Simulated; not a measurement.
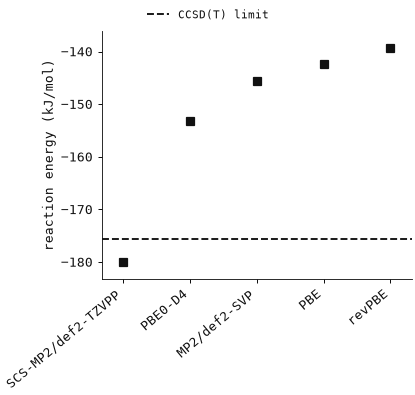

Electronic reaction energy of BSiNH₄F₂ (N[SiH2]B(F)F) → BSiNH₄F₂ (BN[SiH](F)F) (SMILES in brackets) at several levels (functionals in def2-TZVPP unless a basis is named), isolated molecules at PBE0-D4 triple-zeta geometries, minima by their frequencies, no zero-point or thermal terms. The line is frozen-core CCSD(T) at the basis limit (MP2 extrapolated from triple and quadruple zeta, plus CCSD(T) less MP2 in a smaller set). No dispersion term is added to PBE and revPBE. The distance of SCS-MP2/def2-TZVPP and MP2/def2-SVP to the limit includes basis error. The limit lies 6.0 kJ/mol from CCSD(T)/def2-TZVPP, so the line itself is uncertain by a part of that.

Which level comes closest to the line (CCSD(T) limit), and which misses most?

Closest SCS-MP2/def2-TZVPP (−180.0 kJ/mol), against −175.6 kJ/mol; farthest revPBE (−139.4 kJ/mol).

What range do the values span, the line included?

From −180.0 kJ/mol (SCS-MP2/def2-TZVPP) to −139.4 kJ/mol (revPBE).

Known limits of this run: one conformer of each flexible molecule.
